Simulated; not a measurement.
## Run report: MgAs2C, Wannier-function calculation

MgAs2C (R3m, 4 atoms in the cell), computed with maximally localised Wannier functions of PBE bands, plane waves, PAW, no spin polarisation.

The structure was built on a prototype by a generator; it need not be a known phase. The geometry comes from this level: r2SCAN. It belongs to a series of runs on one base structure; here: anion s p.

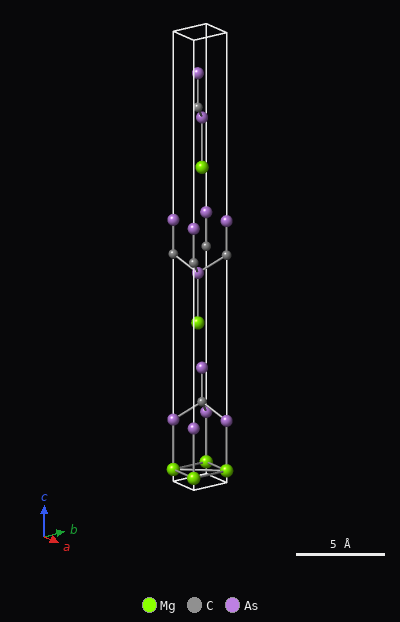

Fig. 1: The structure (ball-and-stick view of the cell 3 times as large as that of the calculation, set on its symmetry axes, seen slightly off an axis). An atom can appear more than once, as a periodic image.

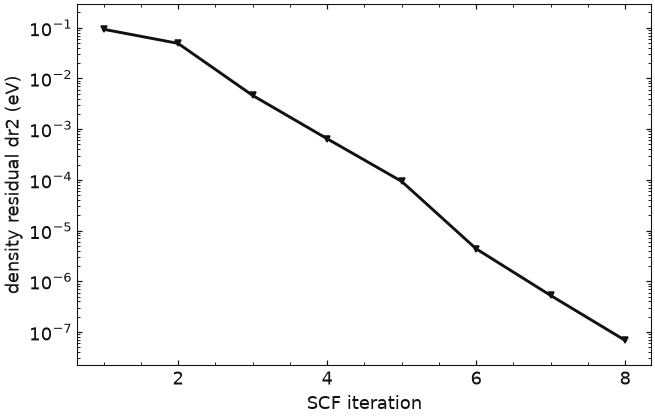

Fig. 2: Convergence of the self-consistent field: density residual dr2 against the SCF iteration. The residual falls at every step.

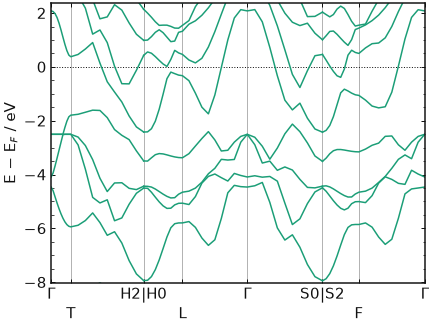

Fig. 3: Band structure along Γ–T–H2|H0–L–Γ–S0|S2–F–Γ, with energies from the Fermi level. Bands cross the Fermi level: a metal at this level of theory.

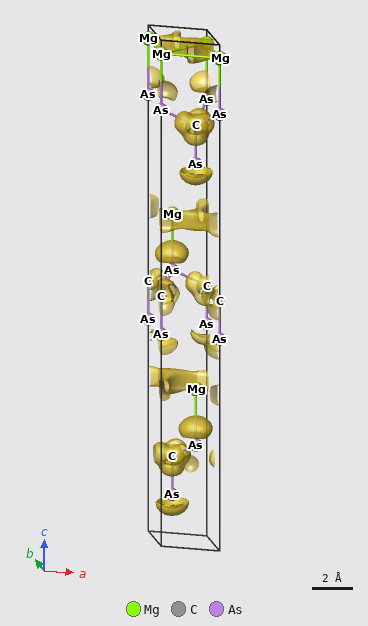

Fig. 4: Isosurface of the ELF at 0.7 (yellow), seen slightly off an axis. Only the valence region is drawn (cores and ρ < 0.01 e/Å³ removed). Sticks mark near contacts. The outline is the cell set on symmetry axes. Values along the shortest contacts: As–C (1.99 Å): the ELF peaks at about 0.85 between the atoms (localised, shared-pair bonding). Mg–As (2.90 Å): the ELF is about 0.75 at the midpoint. The fields are those of the smooth PAW valence density.

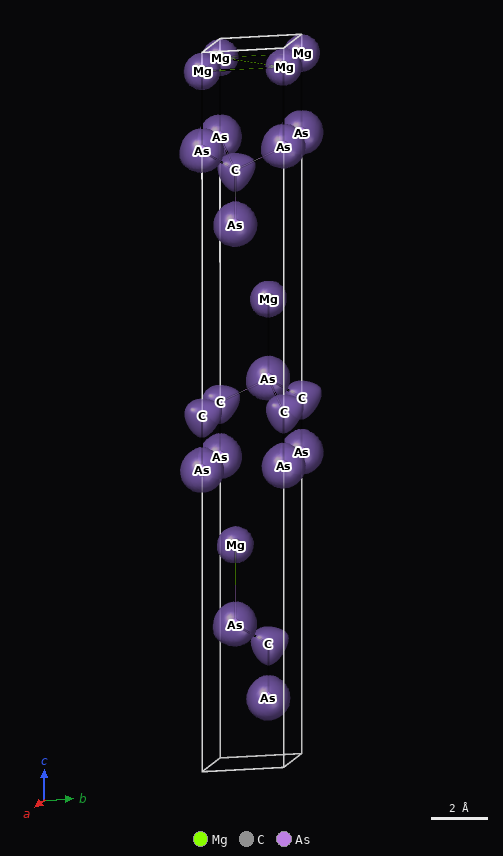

Fig. 5: Isosurface of the valence charge density (pseudo) at 1 e/Å³ (purple), seen slightly off an axis. Sticks mark near contacts. The outline is the cell set on symmetry axes. At this value the density breaks into separate islands; it holds about 70 % of the electrons treated as valence (semicore included). It is pinched off along the As–C (1.99 Å), Mg–As (2.90 Å) and Mg–Mg (3.08 Å) contacts. On the grid the lowest density along these lines, outside the cores, is 0.85 e/Å³ (As–C, 1.99 Å), 0.12 e/Å³ (Mg–As, 2.90 Å) and 0.12 e/Å³ (Mg–Mg, 3.08 Å).

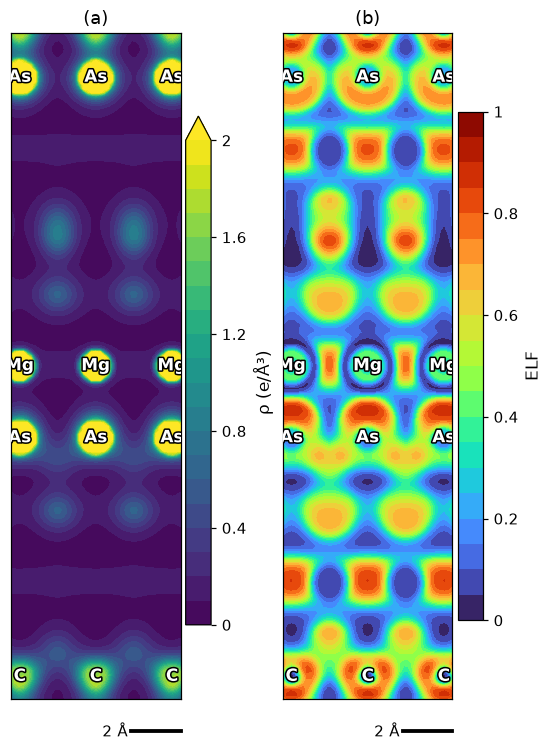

Fig. 6: (a) valence electron density; (b) electron localisation function on the (100) plane of the conventional cell. Atoms in the plane: Mg, C and As. Mg–As (2.90 Å): the density is about 0.2 e/Å³ at the midpoint, with its minimum of 0.12 e/Å³ about 1.1 Å from Mg; the ELF is about 0.75 at the midpoint. Mg–Mg (3.08 Å): the density is about 0.12 e/Å³ at the midpoint; the ELF peaks at about 0.80 between the atoms (localised, shared-pair bonding). Away from the nuclei the density in this plane falls to 0.04 e/Å³ at its lowest.

These pictures come from the run below.

## Input file
```yaml
crystal:
  lattice:
    - [1.5390595468, 0.8885764436, 8.7365915422]
    - [-1.5390595468, 0.8885764436, 8.7365915422]
    - [0.0, -1.7771528874, 8.7365915421]
  atoms:
    - { symbol: Mg, position: [0.973640022, -0.026359978, -0.026359978] }
    - { symbol: C, position: [0.4946589902, 0.4946589902, 0.4946589902] }
    - { symbol: As, position: [0.4188659005, 0.4188659005, 0.4188659005] }
    - { symbol: As, position: [0.8628350872, 0.8628350872, 0.8628350872] }
kpoints:
  mp_grid: { grid: [8, 8, 8] }
  band_path:
    path:
      - [[0.0, 0.0, 0.0], [-0.5, -0.5, -0.5], [-0.5, -0.1735629368651, -0.8264370631349]]
      - [[-0.1735629368651, 0.1735629368651, -0.5], [4.333729335648e-16, 2.92014947722e-16, -0.5], [0.0, 0.0, 0.0], [5.000266081637e-16, 0.3367814684326, -0.3367814684326]]
      - [[-0.3367814684326, 3.165307652226e-16, -0.6632185315674], [-0.5, 1.130329003318e-16, -0.5], [0.0, 0.0, 0.0]]
    npoints: 10
hamiltonian:
  xc: pbe
scf:
  occupations: { method: fermi_dirac, width: 0.02 }
  n_extra_bands: 6
output:
  forces: false
  stress: false
  eigenvalues: true
  wannier:
    kmesh: [4, 4, 4]
    projections:
      - { species: C, l: s, shell: 2 }
      - { species: C, l: p, shell: 2 }
      - { species: As, l: s, shell: 4 }
      - { species: As, l: p, shell: 4 }
    minimise: true
    write_hr: true
    conv_tol: 1.0e-08
    max_iter: 3000
  write_density: true
  write_potential: true
  elf: true
  volumetric_format: npy
```

## File wannier.win
```
! dft wannier90 interface
! projections by site (counted from 0) and shell: 1 2S, 1 2P, 2 4S, 3 4S, 2 4P, 3 4P
! states of the run's bands (counted from 1): combinations of 15-31
! their least projectability: 0.5660
num_bands = 12
num_wann  = 12
num_iter  = 2000
conv_tol = 1e-8
conv_window = 5
guiding_centres = true
ws_search_size = 3 2 2
write_hr = true

begin unit_cell_cart
Ang
        1.539059546819765       0.8885764434580534        8.736591542186723
       -1.539059546819765       0.8885764434580534        8.736591542186723
                      0.0      -1.7771528875077127        8.736591542126552
end unit_cell_cart

begin atoms_frac
Mg               0.973640022             -0.026359978             -0.026359978
C               0.4946589902             0.4946589902             0.4946589902
As              0.4188659005             0.4188659005             0.4188659005
As              0.8628350872             0.8628350872             0.8628350872
end atoms_frac

mp_grid = 4 4 4
```

Launch command:
```bash
dft run input.yaml --threads 4 --pin off --max-ram 3686MiB --backend cpu --events-out ev --progress --plain --runs-dir out
```

## What the program printed
```
basis.fft_grid_basis auto: the FFT boxes are laid along the combinations [[1, -1, 0], [0, 1, 0], [0, -1, 1]] of the cell's own vectors, 3.078, 8.916 and 3.078 Å long. The dense box has 24×60×24 points. Along the cell's own vectors, as sized, it would have 60×60×60, 6.25 times as many. Of the 6 symmetry operations that the crystal satisfies within crystal.symmetry.tolerance (time reversal apart; of a slab, those that keep its plane) the dense box along the cell's own vectors carries 6, and the one as laid loses 4 of those. basis.fft_grid_basis: typed keeps the cell's own vectors: state it where this run's energies or levels are differenced outside the engine with another run's, or held beside a run that keeps those vectors. Those combinations have planes normal to reciprocal vector 3, as the cell's own vectors have. Each planar average written beside output.write_density, output.write_potential has a row for each plane of the box: 24. The volumetric files lie along those combinations, not along the cell's own vectors: a cube or XSF file states them, and fields.json those of NumPy files.
scf.n_extra_bands = 6 over 22 filled bands (N_el = 44.0): the run solves 28 bands
Engine: dft, aarch64-unknown-linux-gnu
Pseudopotentials: kind: paw
Pseudopotential: Mg, paw, valence charge 10, recommended cutoff 420 eV (normal), Mg.paw
Pseudopotential: C, paw, valence charge 4, recommended cutoff 420 eV (normal), C.paw
Pseudopotential: As, paw, valence charge 15, recommended cutoff 420 eV (normal), As.paw
Functional definition: PBE
  parameter kappa = 0.804
  parameter beta = 0.06672455060314922
  exchange = pbe_x(kappa = kappa, mu = beta*pi^2/3)
  correlation = pbe_c(beta = beta)
Crystal: 4 atoms, lattice volume = 71.688 Å³
Basis set: ecut = 420 eV, 1397 PW (Γ), FFT grids on a1−a2, a2, −a2+a3
Bands: 28, of which v1, the nominal top of the filled ones, is band 22 counted from 1 (21 counted from 0)
Symmetry: 6 space group operations
Space group: R3m (ITA 160), of the structure as read, at distance tolerance 4.2e-5 Å
k-points: 65 of 512 (time reversal used)
Non-local potential: Mg, projectors of the file, l = 0: 3, l = 1: 2, l = 2: 1
Non-local potential: C, projectors of the file, l = 0: 2, l = 1: 2, l = 2: 1
Non-local potential: As, projectors of the file, l = 0: 2, l = 1: 2, l = 2: 3, l = 3: 1
PAW form: soft (Blöchl's): semilocal exchange-correlation on the pseudo side does not see the compensation charge
PAW one-centre angular grid: Mg, 110 points (default); XC on 64 Gauss nodes
PAW one-centre angular grid: C, 110 points (default); XC on 64 Gauss nodes
PAW one-centre angular grid: As, 590 points (default); XC on 64 Gauss nodes
Initial density: superposition of atomic densities (neutral atoms: chi_scale 0, normalization atom), corrected by the library's trained network
Initial wavefunctions: pseudopotential atomic-orbital guess
Functional: x = pbe(κ = 0.804, μ = 0.2195149727645171), c = pbe(β = 0.06672455060314922)
SCF iter   1: F=—  HF=-11885.071991 eV  |F-HF|=—  |Δ(HF+E_count)|=         —  Δρ=4.17e-3  dr2=9.34e-2  ethr=1.77e-3  ⟨swp⟩=6.2  Hψ=7651  notcnv=0
preconditioner: auto → Kerker (q_TF=auto, 2.515 Å⁻¹)  [metal: Δε(μ)=0.018 eV  Ē_g=10.128 eV  σ=0.020 eV  W_gap=0.21  n_scr=18 (ndim 8)  ℏωp=17.5 eV  f_vac=0.000  D(μ)=4.35/eV (n_scr^D=44)]
SCF iter   2: F=—  HF=-11885.065169 eV  |F-HF|=—  |Δ(HF+E_count)|=   6.82e-3  Δρ=2.59e-3  dr2=4.92e-2  ethr=2.12e-4  ⟨swp⟩=1.0  Hψ=2341  notcnv=0  defer=43
SCF iter   3: F=—  HF=-11885.057824 eV  |F-HF|=—  |Δ(HF+E_count)|=   7.34e-3  Δρ=8.54e-4  dr2=4.64e-3  ethr=1.12e-4  ⟨swp⟩=2.0  Hψ=2138  notcnv=0  defer=93
SCF iter   4: F=—  HF=-11885.057051 eV  |F-HF|=—  |Δ(HF+E_count)|=   7.73e-4  Δρ=5.30e-4  dr2=6.49e-4  ethr=1.06e-5  ⟨swp⟩=2.0  Hψ=2867  notcnv=0  defer=97
SCF iter   5: F=—  HF=-11885.056917 eV  |F-HF|=—  |Δ(HF+E_count)|=   1.34e-4  Δρ=2.75e-4  dr2=9.36e-5  ethr=1.48e-6  ⟨swp⟩=2.0  Hψ=2802  notcnv=0  defer=97
SCF iter   6: F=—  HF=-11885.056909 eV  |F-HF|=—  |Δ(HF+E_count)|=   8.74e-6  Δρ=7.28e-5  dr2=4.38e-6  ethr=2.13e-7  ⟨swp⟩=2.0  Hψ=2773  notcnv=0  defer=97
SCF iter   7: F=—  HF=-11885.056910 eV  |F-HF|=—  |Δ(HF+E_count)|=   1.02e-6  Δρ=2.36e-5  dr2=5.26e-7  ethr=9.95e-9  ⟨swp⟩=2.0  Hψ=2929  notcnv=0  defer=97
SCF iter   8: F=-11885.056910 eV  HF=-11885.056910 eV  |F-HF|=3.69e-8  |Δ(HF+E_count)|=   6.15e-8  Δρ=7.26e-6  dr2=6.84e-8  ethr=2.27e-10  ⟨swp⟩=7.3  Hψ=6546  notcnv=0
SCF 1 converged in 8 iterations: F = -11885.056910 eV  dr2 = 6.84e-8
  greatest PAW one-centre occupation: 1.000 electrons in one spin orbital (limit 2), on the Mg atom at site 0 (counted from 0), in its partial waves of l = 0
NSCF: frozen V_eff on 73 k-points
NSCF: frozen V_eff on 16 k-points
the Wannier pass solved 16 of the 64 points of its mesh, and has the states at the others by symmetry: states obtained by the crystal's operations at points that were solved too leave a residual of 1.89e-13 eV (read by the count's bands and the next), within 1.11e-5 eV
NSCF: frozen V_eff on 16 k-points
the Wannier pass solved 16 of the 64 points of its mesh, and has the states at the others by symmetry: states obtained by the crystal's operations at points that were solved too leave a residual of 2.83e-13 eV (read by the count's bands and the next), within 1.11e-5 eV
SCF converged after 8 iterations
Free energy (F): -11885.056910 eV
Harris-Foulkes:  -11885.056910 eV  (|F-HF|=3.69e-8)
Internal energy: -11885.051823 eV  (E = F + TS)
E sigma→0 (E₀):  -11885.054366 eV
Entropy (-TS):   -0.005086 eV (-1.272 meV/atom)
Fermi energy:    9.666581 eV
--- Per-component energies (eV) ---
  E_band       = -829.796676
  E_kinetic    = 368.072686
  E_local      = -5637.919630  (includes V_loc(G=0)·N_el)
  E_nonlocal   = -1217.295811
  E_hartree    = 2741.351402
  E_xc         = -234.629952
  E_vxc        = -254.391010  (∫ρ·V_xc dr)
  E_paw        = -4062.056452  (= ΣΔE_a)
  E_vpaw       = 429.028359  (= ΣTr[D̂ρ^β])
  E_aug_tail   = 0.000019  (compensation charges beyond the density's cutoff)
  E_ewald      = -3842.574085
  E_smearing   = -0.005086  (= −TS)
  E_closure    = -0.000000  (closes the sum)
  Σ components = -11885.056910   (vs F -11885.056910, Δ=0.00e0)
--- Band table (eV; the first three rows and the last of 65) ---
  k-point 0: bands = ["-66.4088", "-33.1999", "-33.1262", "-33.1262", "-27.4557", "-27.4557", "-27.3403", "-27.3403", "-27.3270", "-26.7584", "-26.7584", "-26.7553", "-26.7316", "-26.7316", "-8.0177", "-3.8760", "0.8770", "5.2015", "5.5757", "7.1617", "7.1617", "11.7467", "12.6117", "13.1764", "13.1764", "14.3941", "14.3941", "14.5379"]
  k-point 1: bands = ["-66.4083", "-33.1993", "-33.1315", "-33.1275", "-27.4564", "-27.4513", "-27.3424", "-27.3408", "-27.3243", "-26.7590", "-26.7548", "-26.7529", "-26.7331", "-26.7320", "-7.7337", "-3.6102", "1.1119", "5.2713", "5.5218", "6.1120", "6.7266", "11.1178", "12.4932", "13.0031", "13.0139", "13.8006", "14.5277", "14.9376"]
  k-point 2: bands = ["-66.4072", "-33.1977", "-33.1442", "-33.1306", "-27.4582", "-27.4406", "-27.3476", "-27.3422", "-27.3175", "-26.7613", "-26.7464", "-26.7460", "-26.7369", "-26.7329", "-6.8972", "-2.8627", "1.4603", "3.2430", "5.6857", "5.8981", "6.9515", "8.6229", "10.9768", "12.1920", "12.7064", "14.4983", "15.1063", "15.5662"]
  k-point 64: bands = ["-66.4088", "-33.1999", "-33.1262", "-33.1262", "-27.4557", "-27.4557", "-27.3403", "-27.3403", "-27.3270", "-26.7584", "-26.7584", "-26.7553", "-26.7316", "-26.7316", "-8.0168", "-3.8917", "1.1211", "3.7224", "7.1617", "7.1617", "7.8716", "10.0433", "12.1871", "13.1750", "13.1750", "14.3981", "14.3981", "15.7831"]
Wannier search: line search 1 of at most 3000: gauge-dependent spread (as the search counts it) 5.7051636 Å², largest recent change 2.3e0 Å² and fall left 2.3e-2 Å² against conv_tol 1.0e-8 Å², 0 stops escaped
WARN: [file] 180 periodic images of 180 elements of H(R) lie 4.88e-4 to 1.95e-3 Å beyond their element's nearest image, near the 9.77e-4 Å window within which an element is shared among its images; whether they share it moves the interpolated H(k) by 1.4e-1 eV (Frobenius norm, root mean square over the Brillouin zone); at the model's own mesh points H(k) does not change
```

## File rho_z.tsv
```
# z_ang	rho[e/angstrom^3]
# format = dft-planar-average/11
# lattice	1.539059547	0.888576443	8.736591542
# lattice	-1.539059547	0.888576443	8.736591542
# lattice	0.000000000	-1.777152888	8.736591542
# sites	4
# site	12	1.539059547	0.888576443	8.045702460
# site	6	0.000000000	-0.000000000	12.964900650
# site	33	0.000000000	-0.000000000	10.978380851
# site	33	0.000000000	-0.000000001	22.614713175
0.000000	8.347012e-1
0.371480	6.487254e-1
0.742959	4.700564e-1
1.114439	3.401900e-1
1.485918	2.793305e-1
1.857398	2.874122e-1
2.228877	3.563133e-1
2.600357	4.758162e-1
2.971836	6.233766e-1
3.343316	7.546123e-1
3.714795	8.181979e-1
4.086275	7.891355e-1
4.457755	6.870474e-1
4.829234	5.603073e-1
5.200714	4.541802e-1
5.572193	3.934735e-1
5.943673	3.871362e-1
6.315152	4.388981e-1
6.686632	5.487239e-1
7.058111	7.037134e-1
7.429591	8.693212e-1
7.801071	9.951633e-1
8.172550	1.036915e0
8.544030	9.778526e-1
```

## File v_z.tsv
```
# z_ang	v_es[eV]	v_tot[eV]
# format = dft-planar-average/11
# xc	pbe
# density_cutoff_ev	1680
# datasets	Mg=:simpson_from_first_knot:soft	C=:simpson_from_first_knot:soft	As=:simpson_from_first_knot:soft
# lattice	1.539059547	0.888576443	8.736591542
# lattice	-1.539059547	0.888576443	8.736591542
# lattice	0.000000000	-1.777152888	8.736591542
# sites	4
# site	12	1.539059547	0.888576443	8.045702460
# site	6	0.000000000	-0.000000000	12.964900650
# site	33	0.000000000	-0.000000000	10.978380851
# site	33	0.000000000	-0.000000001	22.614713175
0.000000	4.387014e0	-5.049714e0
0.371480	4.425917e0	-4.925679e0
0.742959	4.682933e0	-4.607217e0
1.114439	5.143579e0	-4.108874e0
1.485918	5.756879e0	-3.486077e0
1.857398	6.391689e0	-2.888057e0
2.228877	6.864618e0	-2.510916e0
2.600357	7.045609e0	-2.486410e0
2.971836	6.964933e0	-2.756349e0
3.343316	6.702617e0	-3.191604e0
3.714795	6.309374e0	-3.721425e0
4.086275	5.845325e0	-4.290701e0
4.457755	5.368970e0	-4.835965e0
4.829234	4.959983e0	-5.264030e0
5.200714	4.731920e0	-5.446008e0
5.572193	4.791755e0	-5.285217e0
5.943673	5.153098e0	-4.823390e0
6.315152	5.664448e0	-4.246595e0
6.686632	6.059829e0	-3.799703e0
7.058111	6.147411e0	-3.658999e0
7.429591	5.911997e0	-3.840383e0
7.801071	5.467966e0	-4.218393e0
8.172550	4.979067e0	-4.629212e0
8.544030	4.583020e0	-4.943116e0
```

## File wannier.spreads.toml
```
omega_i_ang2 = 20.656534611258593
omega_d_ang2 = 0.09360638740874101
omega_od_ang2 = 3.1747039373082533
omega_total_ang2 = 23.924844935975585
least_projectability = 0.5659585288304175
b_vectors_match_mmn = true
n_iter = 54
converged = true
rejected_fitted_steps = 1

[[wannier]]
r = [0.35741628116176416, 0.2063599233735614, 13.129306532456766]
spread = 1.5829519122054023

[[wannier]]
r = [-0.3573992648133958, 0.20635742640423319, 13.129342809218878]
spread = 1.5829676492097065

[[wannier]]
r = [0.000008167479244072978, -0.412684119336212, 13.12936645158487]
spread = 1.58298257240898

[[wannier]]
r = [0.4929481909924161, 0.28354181070556367, 11.029339304018794]
spread = 1.8024526066403865

[[wannier]]
r = [-0.0009214743258710746, -0.5686746631370055, 11.029339251632]
spread = 1.8024614879085874

[[wannier]]
r = [-0.4920263230228081, 0.28513309861415315, 11.02933918559945]
spread = 1.8024637885947357

[[wannier]]
r = [-0.00002294996151733681, -0.00003162949991303586, 12.466194256591239]
spread = 1.9517130135743344

[[wannier]]
r = [-0.000002569749100921432, 0.6389431076898716, 23.071189103890486]
spread = 2.087190214455518

[[wannier]]
r = [0.5533384604967271, -0.31947007630786445, 23.07119829606897]
spread = 2.0871919002787536

[[wannier]]
r = [-0.553341976498332, -0.3194707083212919, 23.07118758811489]
spread = 2.087192233009546

[[wannier]]
r = [0.000005510742709105946, -0.000002402739661390201, 22.2556861353912]
spread = 2.6053370387377868

[[wannier]]
r = [-0.0000010475047099208205, -0.0000002218066754086806, 10.02114757741207]
spread = 2.949940518953369

[[curvature_check]]
after_line_search = 22
omega_tilde_before_ang2 = 3.8870250536811644
krylov_steps = 41
lowest_ritz_value_ang2 = -1.3368182310174976
residual_ang2 = 7.35933033209457e-18
settled = true
first_negative_step = 3
curvature_along_ang2 = -0.9847002666658317
angle_rad = 0.7320761919510057
omega_tilde_after_ang2 = 3.505152498009953
outcome = "escaped"

[[curvature_check]]
after_line_search = 54
omega_tilde_before_ang2 = 3.2683103247169942
krylov_steps = 28
lowest_ritz_value_ang2 = 0.010304580436277615
residual_ang2 = 3.795680601133012e-11
settled = true
outcome = "no-negative-curvature"
```

## Results in brief

| quantity | value |
| --- | --- |
| outcome | converged |
| space group (tolerance 0.01 Å) | R3m (160) |
| electrons treated | 44 |
| free energy | −11885.0569 eV |
| total spread of the Wannier functions | 23.925 Å² |
| Fermi energy | 9.667 eV |
| band gap | none (metallic) |
| hardware | 4 threads of Arm Neoverse V2, 24 GiB of memory available, shared host |
| wall time | 6.4 s (CPU time 24 s) |
| peak memory | 0.46 GiB |
